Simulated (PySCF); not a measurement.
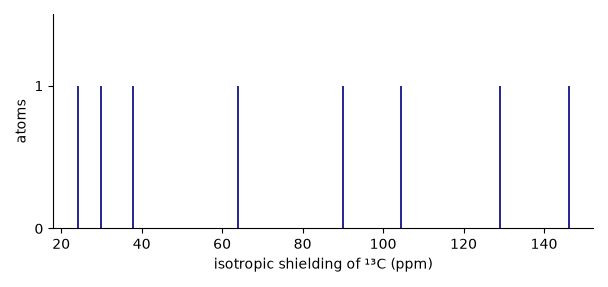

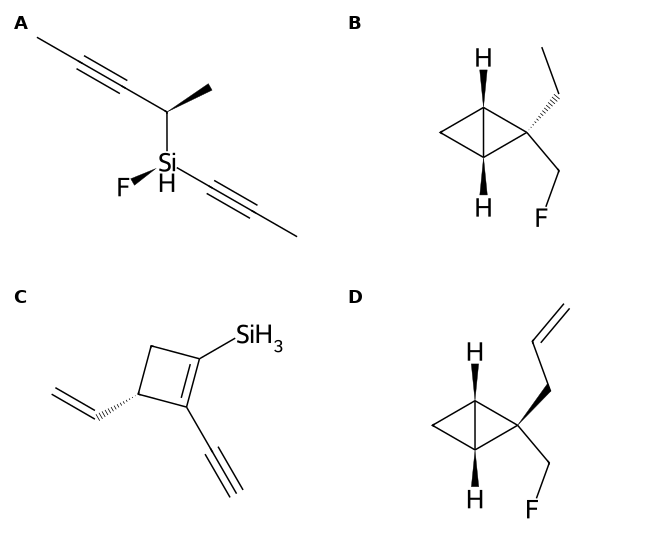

The sticks are computed shieldings of one of the molecules, for one fixed geometry (GFN2-xTB) with near-equal lines merged to their mean. Low shielding means a high chemical shift. Method: GIAO PBE0/pcSseg-1 NMR shielding, non-relativistic, gas phase (PySCF 2.14.0).

### Which molecule gives this pattern?

C, `C#CC1=C([SiH3])C[C@H]1C=C`. Its 8 C atoms give lines at 24.1, 29.8, 37.9, 64.0, 90.1, 104.6, 129.0, 146.1 ppm.

The geometry is semi-empirical. Around Si such bond lengths and angles can be off by a tenth of an ångström or more and by several degrees, and values that hang on the shape move with them.

Timing: 4 timed runs behind this (PBE0/pcSseg-1 NMR shielding; inputs of 19 to 21 atoms) needed 60 s to 1.7 min of wall time each, on one thread of Arm Neoverse N1. The hosts were shared with other jobs.
